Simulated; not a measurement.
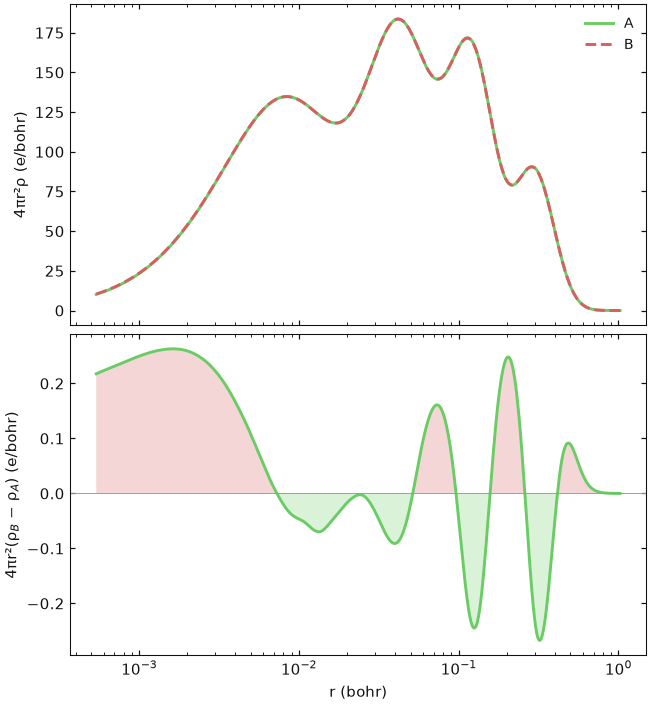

The Np⁴⁵⁺ ion in [Kr] 4d10 4f2 (high spin) was computed by two methods: MS2 meta-GGA; exchange-only LDA. Both runs are scalar-relativistic, spin-polarised and spherical. Computed with the in-house radial solver.

The plot shows both radial densities and the radial density of run B less that of run A; on the logarithmic r axis, areas aren't charges.

A is MS2 meta-GGA and B is exchange-only LDA.

Question: How do the two densities differ?

Answer: B holds 0.036 electrons more than A where the difference is positive (most at r = 0.0016 bohr) and as many fewer where it is negative (most at r = 0.32 bohr), out of 48 electrons.

Time and hardware: of two timed runs behind this, the shorter took 0.15 s of wall time and the longer 0.2 s, on one thread (processor not recorded).
